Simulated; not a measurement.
## Nudged elastic band of BN2H7

BN2H7, computed with RKS B3LYP-D4/6-31G*.

It belongs to a series of runs on one base structure; here: band between the two ends. Figures and captions count atoms from 1; the log counts them from 0 in places.

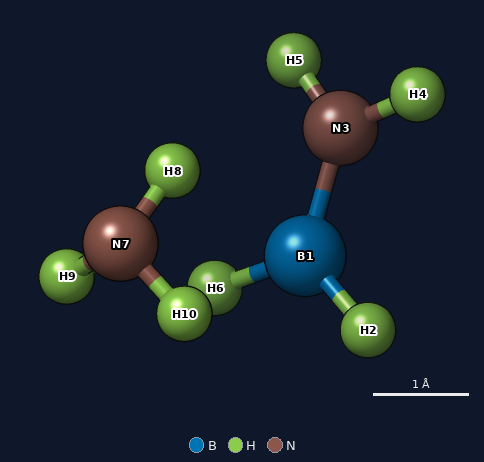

**Figure 1.** The input geometry (ball-and-stick view, seen at a tilt; atoms are numbered from 1 in the order of the input). Bond lengths as drawn: B–H 1.20 Å, B–N 1.40 Å and H–N 1.01 to 1.02 Å.

### The input
```yaml
crystal:
  periodic: [false, false, false]
  atoms:
    - { symbol: B, position_ang: [0.065038, -0.288855, -0.289297] }
    - { symbol: H, position_ang: [-0.127225, -0.856924, 0.746172] }
    - { symbol: "N", position_ang: [1.368778, -0.196219, -0.77696] }
    - { symbol: H, position_ang: [2.169353, -0.593309, -0.303506] }
    - { symbol: H, position_ang: [1.603129, 0.2415, -1.658064] }
    - { symbol: H, position_ang: [-0.82931, 0.176586, -0.933615] }
    - { symbol: "N", position_ang: [0.067419, 2.429628, 1.37174] }
    - { symbol: H, position_ang: [0.84565, 2.041793, 0.840933] }
    - { symbol: H, position_ang: [-0.703942, 2.507312, 0.709513] }
    - { symbol: H, position_ang: [-0.205792, 1.701189, 2.030386] }
basis:
  gaussian: { orbitals: "6-31G*" }
hamiltonian:
  xc: b3lyp
  dispersion: d4
neb:
  order_check: false
  images: 5
  f_tol: 0.05
  max_iterations: 60
  final_atoms:
    - { symbol: B, position_ang: [0.23037483, 0.69373242, -0.73893062] }
    - { symbol: H, position_ang: [-0.42109756, 0.09256005, 3.2080208] }
    - { symbol: "N", position_ang: [1.46097236, 0.05867872, -1.02839491] }
    - { symbol: H, position_ang: [1.52989291, -0.68467379, -1.70528427] }
    - { symbol: H, position_ang: [2.33645303, 0.26560309, -0.56837904] }
    - { symbol: H, position_ang: [-0.74907246, 0.3482658, -1.33873513] }
    - { symbol: "N", position_ang: [0.10131867, 1.72146892, 0.23016307] }
    - { symbol: H, position_ang: [0.8696181, 2.10950443, 0.75973458] }
    - { symbol: H, position_ang: [-0.77536416, 2.18967, 0.39731593] }
    - { symbol: H, position_ang: [-0.32999773, 0.36789138, 2.52179159] }
  initial_path:
    images:
      - { positions_ang: [[0.065038, -0.288855, -0.289297], [-0.127225, -0.856924, 0.746172], [1.368778, -0.196219, -0.77696], [2.169353, -0.593309, -0.303506], [1.603129, 0.2415, -1.658064], [-0.82931, 0.176586, -0.933615], [0.067419, 2.429628, 1.37174], [0.84565, 2.041793, 0.840933], [-0.703942, 2.507312, 0.709513], [-0.205792, 1.701189, 2.030386]] }
      - { positions_ang: [[0.04500634, -0.1914893, -0.20077948], [-0.09777752, -0.57860743, 1.00258976], [1.36877013, -0.12581869, -0.77135256], [2.06027178, -0.69520668, -0.54019377], [1.67812281, 0.47333148, -1.44214361], [-0.88894233, 0.12229543, -0.83832393], [0.06882386, 2.20211758, 1.11127296], [0.70971211, 2.01205714, 1.0818386], [-0.55471438, 2.51846316, 0.4626648], [-0.1361748, 1.42555833, 1.87172923]] }
      - { positions_ang: [[0.02497467, -0.09412361, -0.11226197], [-0.06833004, -0.30029087, 1.25900752], [1.36876226, -0.05541837, -0.76574511], [1.95119056, -0.79710436, -0.77688155], [1.75311663, 0.70516295, -1.22622322], [-0.94857466, 0.06800485, -0.74303286], [0.07022873, 1.97460716, 0.85080592], [0.57377421, 1.98232128, 1.32274421], [-0.40548677, 2.52961431, 0.2158166], [-0.0665576, 1.14992765, 1.71307246]] }
      - { positions_ang: [[0.00494301, 0.00324209, -0.02374445], [-0.03888256, -0.0219743, 1.51542528], [1.36875439, 0.01498194, -0.76013767], [1.84210934, -0.89900203, -1.01356932], [1.82811044, 0.93699443, -1.01030283], [-1.00820699, 0.01371428, -0.64774179], [0.07163359, 1.74709673, 0.59033888], [0.43783632, 1.95258542, 1.56364981], [-0.25625915, 2.54076547, -0.0310316], [0.00305961, 0.87429698, 1.55441569]] }
      - { positions_ang: [[0.08008695, 0.23340553, -0.26213984], [-0.16628756, 0.01620382, 2.07962378], [1.39949372, 0.02954753, -0.84955675], [1.7380372, -0.82755929, -1.24414097], [1.99755797, 0.71319731, -0.8629949], [-0.92182881, 0.12523145, -0.8780729], [0.08152862, 1.73855413, 0.47028028], [0.58176358, 2.00489175, 1.29567807], [-0.42929415, 2.42373365, 0.11175091], [-0.10795951, 0.70549511, 1.87687432]] }
      - { positions_ang: [[0.15523089, 0.46356898, -0.50053523], [-0.29369256, 0.05438193, 2.64382229], [1.43023304, 0.04411312, -0.93897583], [1.63396505, -0.75611654, -1.47471262], [2.1670055, 0.4894002, -0.71568697], [-0.83545064, 0.23674863, -1.10840402], [0.09142364, 1.73001152, 0.35022167], [0.72569084, 2.05719809, 1.02770632], [-0.60232915, 2.30670182, 0.25453342], [-0.21897862, 0.53669325, 2.19933296]] }
      - { positions_ang: [[0.23037483, 0.69373242, -0.73893062], [-0.42109756, 0.09256005, 3.2080208], [1.46097236, 0.05867872, -1.02839491], [1.52989291, -0.68467379, -1.70528427], [2.33645303, 0.26560309, -0.56837904], [-0.74907246, 0.3482658, -1.33873513], [0.10131867, 1.72146892, 0.23016307], [0.8696181, 2.10950443, 0.75973458], [-0.77536416, 2.18967, 0.39731593], [-0.32999773, 0.36789138, 2.52179159]] }
```

Machine: 1 thread of Arm Neoverse V1, 24 GiB of memory available, shared host.

Launched with:
```bash
dft run input.yaml --threads 1 --pin off --max-ram 2048MiB --backend cpu --events-out ev --progress --plain --runs-dir out
```

### Output
```
Engine: dft, aarch64-unknown-linux-gnu
Functional definition: B3LYP
  parameter a0 = 0.2
  parameter ax = 0.72
  parameter ac = 0.81
  exchange = (1 - a0 - ax)*slater_x + ax*b88_x + a0*exact_x
  correlation = (1 - ac)*vwn_rpa_c + ac*lyp_c
721 factors; integrals over basis functions are off by at most 3.6e-4 eV
mean field evaluation 1: about -3762.1200 eV, gradient 6.8e1 eV
mean field evaluation 2: about -3753.0627 eV, gradient 9.2e1 eV
mean field evaluation 4: about -3771.2157 eV, gradient 3.5e0 eV
mean field evaluation 8: about -3771.2418 eV, gradient 1.3e-2 eV
mean field -3771.24176422 eV, -138.5905785957 hartree, gradient 2.0e-5 eV, S^2 0.000000; 0 other end points of the search recorded, 0 dependent functions left out
the calculation of the forces begins
reference -3771.24197508 eV, -138.5905863445 hartree; 13, 13 occupied and 46, 46 virtual orbitals, 721 factors
722 factors; integrals over basis functions are off by at most 9.0e-4 eV
mean field evaluation 16: about -3771.8657 eV, gradient 5.0e0 eV
mean field -3771.92276497 eV, -138.6156049117 hartree, gradient 4.0e-5 eV, S^2 0.000000; 0 other end points of the search recorded, 0 dependent functions left out
[... from here on the field's lines of each further geometry are left out, up to the last ...]
NEB iter   1: max|band force component| = 4.986e1 eV/Å  barrier→ = 9.6087 eV  barrier← = 10.3048 eV  Δτ_max = 0.1977 Å  (159 SCF iters)
NEB iter   2: max|band force component| = 3.202e1 eV/Å  barrier→ = 4.6295 eV  barrier← = 5.3255 eV  Δτ_max = 0.2000 Å  (134 SCF iters)
NEB iter   3: max|band force component| = 1.329e1 eV/Å  barrier→ = 2.2007 eV  barrier← = 2.8967 eV  Δτ_max = 0.2000 Å  (134 SCF iters)
NEB iter   4: max|band force component| = 5.216e0 eV/Å  barrier→ = 1.8055 eV  barrier← = 2.5015 eV  Δτ_max = 0.1999 Å  (127 SCF iters)
NEB iter   5: max|band force component| = 1.373e0 eV/Å  barrier→ = 1.5380 eV  barrier← = 2.2340 eV  Δτ_max = 0.2000 Å  (128 SCF iters)
NEB iter   6: max|band force component| = 2.119e0 eV/Å  barrier→ = 1.5977 eV  barrier← = 2.2937 eV  Δτ_max = 0.1004 Å  (124 SCF iters)
NEB iter   7: max|band force component| = 6.520e-1 eV/Å  barrier→ = 1.3874 eV  barrier← = 2.0834 eV  Δτ_max = 0.1767 Å  (120 SCF iters)
NEB iter   8: max|band force component| = 1.941e0 eV/Å  barrier→ = 1.0560 eV  barrier← = 1.7520 eV  Δτ_max = 0.0918 Å  (122 SCF iters)
NEB iter   9: max|band force component| = 1.138e0 eV/Å  barrier→ = 0.8348 eV  barrier← = 1.5309 eV  Δτ_max = 0.0898 Å  (119 SCF iters)
NEB iter  10: max|band force component| = 6.032e-1 eV/Å  barrier→ = 0.7023 eV  barrier← = 1.3983 eV  Δτ_max = 0.1770 Å  (122 SCF iters)
NEB iter  11: max|band force component| = 2.094e0 eV/Å  barrier→ = 0.6375 eV  barrier← = 1.3336 eV  CI = image 3  Δτ_max = 0.1716 Å  (115 SCF iters)
NEB iter  12: max|band force component| = 1.819e0 eV/Å  barrier→ = 0.8934 eV  barrier← = 1.5895 eV  CI = image 3  Δτ_max = 0.1990 Å  (116 SCF iters)
NEB iter  13: max|band force component| = 1.717e0 eV/Å  barrier→ = 1.3117 eV  barrier← = 2.0078 eV  CI = image 3  Δτ_max = 0.1985 Å  (117 SCF iters)
NEB iter  14: max|band force component| = 1.530e0 eV/Å  barrier→ = 1.7951 eV  barrier← = 2.4911 eV  CI = image 3  Δτ_max = 0.1840 Å  (117 SCF iters)
NEB iter  15: max|band force component| = 1.818e0 eV/Å  barrier→ = 1.8749 eV  barrier← = 2.5709 eV  CI = image 3  Δτ_max = 0.0886 Å  (119 SCF iters)
NEB iter  16: max|band force component| = 4.527e-1 eV/Å  barrier→ = 1.7567 eV  barrier← = 2.4527 eV  CI = image 3  Δτ_max = 0.0944 Å  (116 SCF iters)
NEB iter  17: max|band force component| = 5.642e-1 eV/Å  barrier→ = 1.7561 eV  barrier← = 2.4521 eV  CI = image 3  Δτ_max = 0.0459 Å  (119 SCF iters)
NEB iter  18: max|band force component| = 2.796e-1 eV/Å  barrier→ = 1.7418 eV  barrier← = 2.4378 eV  CI = image 3  Δτ_max = 0.0475 Å  (112 SCF iters)
NEB iter  19: max|band force component| = 2.623e-1 eV/Å  barrier→ = 1.7326 eV  barrier← = 2.4287 eV  CI = image 3  Δτ_max = 0.0475 Å  (108 SCF iters)
NEB iter  20: max|band force component| = 1.936e-1 eV/Å  barrier→ = 1.7221 eV  barrier← = 2.4182 eV  CI = image 3  Δτ_max = 0.0948 Å  (109 SCF iters)
NEB iter  21: max|band force component| = 1.453e-1 eV/Å  barrier→ = 1.7066 eV  barrier← = 2.4026 eV  CI = image 3  Δτ_max = 0.0947 Å  (111 SCF iters)
NEB iter  22: max|band force component| = 2.884e-1 eV/Å  barrier→ = 1.6946 eV  barrier← = 2.3906 eV  CI = image 3  Δτ_max = 0.0474 Å  (114 SCF iters)
NEB iter  23: max|band force component| = 2.001e-1 eV/Å  barrier→ = 1.6874 eV  barrier← = 2.3834 eV  CI = image 3  Δτ_max = 0.1010 Å  (116 SCF iters)
NEB iter  24: max|band force component| = 1.429e0 eV/Å  barrier→ = 1.6636 eV  barrier← = 2.3596 eV  CI = image 3  Δτ_max = 0.0472 Å  (122 SCF iters)
NEB iter  25: max|band force component| = 5.058e-1 eV/Å  barrier→ = 1.6400 eV  barrier← = 2.3360 eV  CI = image 3  Δτ_max = 0.0937 Å  (114 SCF iters)
NEB iter  26: max|band force component| = 3.257e-1 eV/Å  barrier→ = 1.6212 eV  barrier← = 2.3172 eV  CI = image 3  Δτ_max = 0.0424 Å  (119 SCF iters)
NEB iter  27: max|band force component| = 2.566e-1 eV/Å  barrier→ = 1.6198 eV  barrier← = 2.3158 eV  CI = image 3  Δτ_max = 0.0304 Å  (116 SCF iters)
NEB iter  28: max|band force component| = 1.900e-1 eV/Å  barrier→ = 1.6182 eV  barrier← = 2.3142 eV  CI = image 3  Δτ_max = 0.0235 Å  (112 SCF iters)
NEB iter  29: max|band force component| = 1.764e-1 eV/Å  barrier→ = 1.6154 eV  barrier← = 2.3114 eV  CI = image 3  Δτ_max = 0.0457 Å  (112 SCF iters)
NEB iter  30: max|band force component| = 8.467e-2 eV/Å  barrier→ = 1.6140 eV  barrier← = 2.3100 eV  CI = image 3  Δτ_max = 0.0178 Å  (108 SCF iters)
NEB iter  31: max|band force component| = 5.562e-2 eV/Å  barrier→ = 1.6137 eV  barrier← = 2.3097 eV  CI = image 3  Δτ_max = 0.0352 Å  (102 SCF iters)
the calculation of the forces begins
reference -3771.90340465 eV, -138.6148934328 hartree; 13, 13 occupied and 46, 46 virtual orbitals, 722 factors
721 factors; integrals over basis functions are off by at most 8.9e-4 eV
mean field -3769.57201721 eV, -138.5292165247 hartree, gradient 1.8e-5 eV, S^2 0.000000; 1 other end points of the search recorded, 0 dependent functions left out
the calculation of the forces begins
reference -3769.57221294 eV, -138.5292237178 hartree; 13, 13 occupied and 46, 46 virtual orbitals, 721 factors
NEB iter  32: max|band force component| = 4.115e-2 eV/Å  barrier→ = 1.6134 eV  barrier← = 2.3094 eV  CI = image 3  Δτ_max = 0.0000 Å  (224 SCF iters)
```

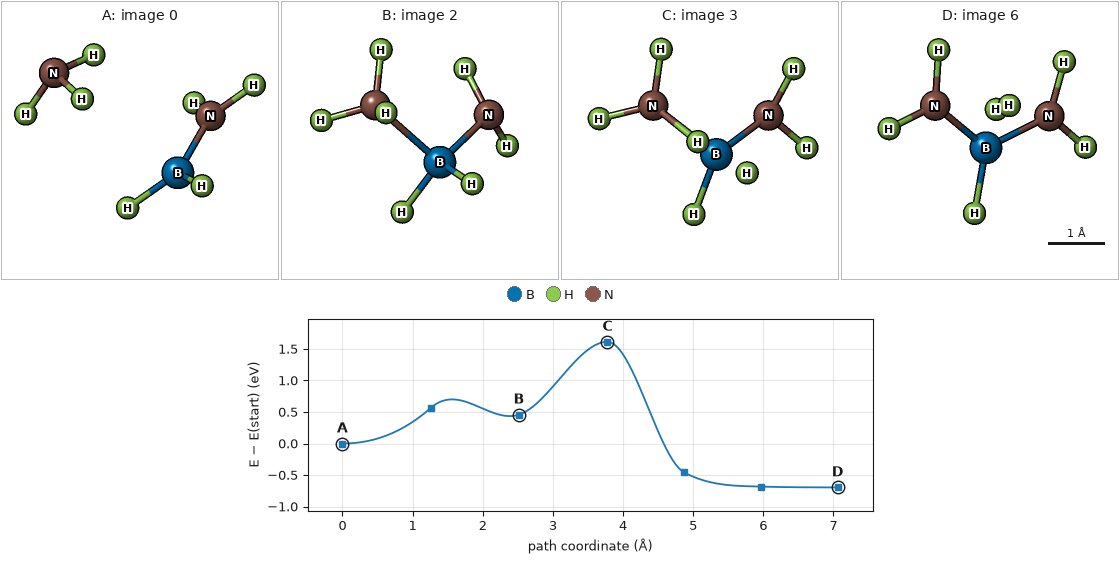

**Figure 2.** Images of the last band (counted from 0; ball-and-stick, seen at a tilt) above the energy along the path; the line is a cubic interpolation that uses the forces. The highest image is number 3, 1.613 eV above the start and 2.309 eV above the end (the climbing image); the end lies 0.696 eV below the start. The path is 7.06 Å long. The band converged in 32 iterations.

```
Total energy: -3769.78143630 eV, -138.5369125345 hartree
Atom 0 at     0.134696     0.386099    -0.039145 Å, force    -0.017013    -0.006380     0.007972 eV/Å
Atom 1 at     0.055197    -0.277991     1.299298 Å, force     0.000838     0.000303    -0.006070 eV/Å
Atom 2 at     1.380375     0.152631    -0.740413 Å, force     0.005513    -0.006654     0.000340 eV/Å
Atom 3 at     1.455281    -0.732772    -1.227183 Å, force     0.000828     0.004486    -0.000799 eV/Å
Atom 4 at     2.253216     0.347764    -0.262263 Å, force     0.001484    -0.000522    -0.000020 eV/Å
Atom 5 at    -0.883619     0.001925    -0.540447 Å, force     0.001703    -0.000793    -0.003524 eV/Å
Atom 6 at    -0.035151     1.800157     0.666607 Å, force     0.012862     0.027628    -0.006846 eV/Å
Atom 7 at     0.813567     2.345918     0.787181 Å, force    -0.003687    -0.001558    -0.000110 eV/Å
Atom 8 at    -0.806052     2.385638     0.359891 Å, force    -0.001800    -0.011477     0.004194 eV/Å
Atom 9 at    -0.114412     0.753331     1.433775 Å, force    -0.000727    -0.005033     0.004863 eV/Å
Dipole moment:     0.194283     0.326436     0.122916 e Å
this run last wrote the band of iteration 32 to [file]
```

### The last band as extended XYZ (Å, eV, eV/Å)
```
10
Properties=species:S:1:pos:R:3:forces:R:3 image=0 energy=-3771.39466
B     0.0650   -0.2889   -0.2893    0.0024  -0.0146  -0.0072
H    -0.1272   -0.8569    0.7462    0.0014   0.0080   0.0028
N     1.3688   -0.1962   -0.7770   -0.0025   0.0015  -0.0011
H     2.1694   -0.5933   -0.3035   -0.0017   0.0030  -0.0005
H     1.6031    0.2415   -1.6581    0.0001  -0.0013   0.0050
H    -0.8293    0.1766   -0.9336    0.0016   0.0080   0.0032
N     0.0674    2.4296    1.3717   -0.0178  -0.0014  -0.0072
H     0.8457    2.0418    0.8409    0.0064  -0.0044  -0.0037
H    -0.7039    2.5073    0.7095    0.0080   0.0006   0.0086
H    -0.2058    1.7012    2.0304    0.0022   0.0006   0.0003
10
Properties=species:S:1:pos:R:3:forces:R:3 image=1 energy=-3770.83011
B     0.0764   -0.1085   -0.0517   -0.0452  -0.2219  -0.1614
H    -0.1192   -0.8206    0.8967   -0.0104  -0.2591  -0.2196
N     1.3966   -0.0222   -0.5627   -0.0691   0.0429  -0.1629
H     1.9496   -0.8560   -0.6725    0.4280  -0.0840   0.5882
H     1.6951    0.6954   -1.2068   -0.2976  -0.1110  -0.4841
H    -0.8618    0.3757   -0.6099   -0.0184   0.2165  -0.0016
N     0.0036    2.1906    1.1175   -0.0304   0.5097   0.3547
H     0.9576    2.1054    0.7881    0.0108  -0.0831   0.0181
H    -0.6280    2.2041    0.3262    0.0317  -0.0038   0.0418
H    -0.2167    1.3988    1.7123    0.0005  -0.0062   0.0269
10
Properties=species:S:1:pos:R:3:forces:R:3 image=2 energy=-3770.93624
B     0.1208    0.1087    0.1020   -0.0115  -0.1368   0.0482
H    -0.1047   -0.5530    1.1068   -0.0772  -0.1166  -0.1019
N     1.5292   -0.0860   -0.4317    0.0701  -0.1203   0.1502
H     1.5167   -0.7124   -1.2335    0.0542   0.0080   0.0120
H     2.0180    0.7474   -0.7435   -0.1117   0.1826  -0.2246
H    -0.8207    0.0711   -0.6755    0.0271   0.0518  -0.0709
N     0.0248    1.6706    0.7661    0.0257  -0.0507   0.0668
H     0.9007    2.1950    0.7742    0.0355  -0.0698  -0.0012
H    -0.6983    2.2531    0.3444    0.0461  -0.0586  -0.0042
H    -0.2333    1.4683    1.7279   -0.0583   0.3104   0.1258
10
Properties=species:S:1:pos:R:3:forces:R:3 image=3 energy=-3769.78124
B     0.1347    0.3861   -0.0391   -0.0170  -0.0064   0.0080
H     0.0552   -0.2780    1.2993    0.0008   0.0003  -0.0061
N     1.3804    0.1526   -0.7404    0.0055  -0.0067   0.0003
H     1.4553   -0.7328   -1.2272    0.0008   0.0045  -0.0008
H     2.2532    0.3478   -0.2623    0.0015  -0.0005   0.0000
H    -0.8836    0.0019   -0.5404    0.0017  -0.0008  -0.0035
N    -0.0352    1.8002    0.6666    0.0129   0.0276  -0.0068
H     0.8136    2.3459    0.7872   -0.0037  -0.0016  -0.0001
H    -0.8061    2.3856    0.3599   -0.0018  -0.0115   0.0042
H    -0.1144    0.7533    1.4338   -0.0007  -0.0050   0.0049
10
Properties=species:S:1:pos:R:3:forces:R:3 image=4 energy=-3771.85389
B     0.1405    0.6867   -0.3945    0.0062   0.1885  -0.2297
H    -0.0054   -0.4030    1.8870   -0.0352  -0.0986   0.3430
N     1.3747    0.0650   -0.6901    0.0000  -0.0309   0.0273
H     1.4199   -0.8366   -1.1375   -0.0044  -0.0336   0.0328
H     2.2713    0.3913   -0.3580    0.0182   0.0435  -0.0578
H    -0.8733    0.1301   -0.7112    0.0142   0.0837  -0.1253
N     0.0474    1.9360    0.2769    0.0406   0.0729  -0.2192
H     0.8390    2.4480    0.6397    0.0036   0.0557  -0.0622
H    -0.8310    2.4149    0.3927   -0.0286   0.0062   0.0465
H    -0.1299    0.3304    1.8323   -0.0146  -0.2873   0.2447
10
Properties=species:S:1:pos:R:3:forces:R:3 image=5 energy=-3772.07783
B     0.1736    0.7320   -0.6042    0.0004   0.0012  -0.0077
H    -0.1771   -0.3291    2.7406   -0.0041   0.0005   0.0276
N     1.3954    0.0470   -0.8021    0.0011   0.0019  -0.0035
H     1.4430   -0.8208   -1.3118    0.0016   0.0018  -0.0075
H     2.2818    0.3315   -0.4093    0.0002  -0.0011  -0.0026
H    -0.8247    0.2799   -1.0911    0.0018   0.0050  -0.0128
N     0.0738    1.9268    0.1532    0.0006   0.0000  -0.0027
H     0.8554    2.3962    0.5891   -0.0009  -0.0018  -0.0006
H    -0.8008    2.4137    0.2699   -0.0004  -0.0009  -0.0026
H    -0.1672    0.1856    2.2030   -0.0004  -0.0066   0.0124
10
Properties=species:S:1:pos:R:3:forces:R:3 image=6 energy=-3772.09068
B     0.2304    0.6937   -0.7389    0.0019   0.0023  -0.0096
H    -0.4211    0.0926    3.2080   -0.0001   0.0016  -0.0030
N     1.4610    0.0587   -1.0284   -0.0012  -0.0076  -0.0045
H     1.5299   -0.6847   -1.7053    0.0007   0.0030   0.0022
H     2.3365    0.2656   -0.5684   -0.0006   0.0023   0.0007
H    -0.7491    0.3483   -1.3387   -0.0001  -0.0020   0.0030
N     0.1013    1.7215    0.2302    0.0016   0.0021   0.0104
H     0.8696    2.1095    0.7597    0.0000  -0.0002  -0.0015
H    -0.7754    2.1897    0.3973   -0.0007  -0.0008  -0.0015
H    -0.3300    0.3679    2.5218   -0.0016  -0.0008   0.0038
```

### Key numbers

| quantity | value |
| --- | --- |
| outcome | converged |
| highest image above the start | 1.613 eV |
| highest image above the end | 2.309 eV |
| wall time | 4.7 min |
| peak memory | 0.12 GiB |

### Notes

Whether the highest image is a saddle point, and of what order, was not checked.
